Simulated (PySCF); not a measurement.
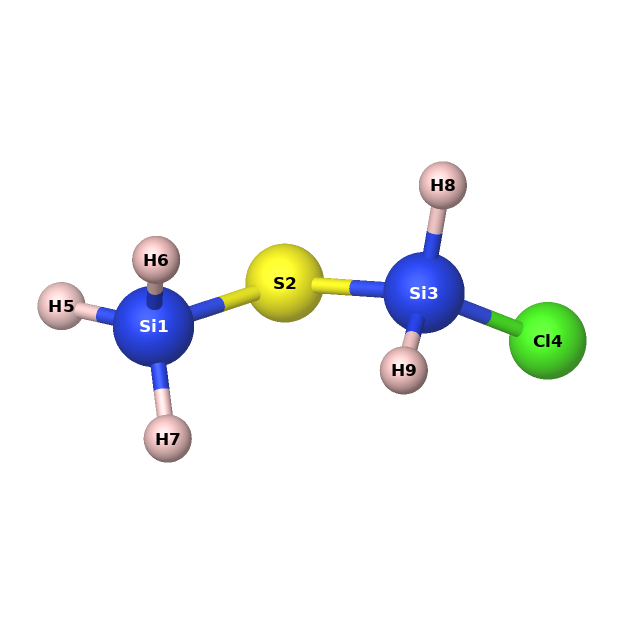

Geometry: an image of a reaction path computed with GFN2-xTB, not a minimum. Electric field gradients from the ground-state density, B3LYP/pcJ-1 (PySCF 2.14.0), non-relativistic apart from any core potentials.

Give the largest field-gradient component, the quadrupole coupling constant and the asymmetry for 33S at S2 (Q = −67.81 mb), 35Cl at Cl4 (Q = −81.7 mb), 2H at H5 (Q = 2.86 mb), 2H at H6 (Q = 2.86 mb), 2H at H7 (Q = 2.86 mb), 2H at H8 (Q = 2.86 mb).

```
atom  V_zz (a.u.)  e²qQ/h (MHz)     η
  S2       −1.701          27.1  0.72
 Cl4        2.110         −40.5  0.07
  H5        0.166         0.111  0.02
  H6        0.160         0.108  0.03
  H7        0.161         0.108  0.02
  H8        0.161         0.108  0.03
```

Cost: the B3LYP/pcJ-1 indirect spin-spin coupling run behind this (9 atoms in its input) took 54 s of wall time on one thread of Arm Neoverse N1, with a peak memory of 0.81 GiB. The host was shared, so the time is rough.
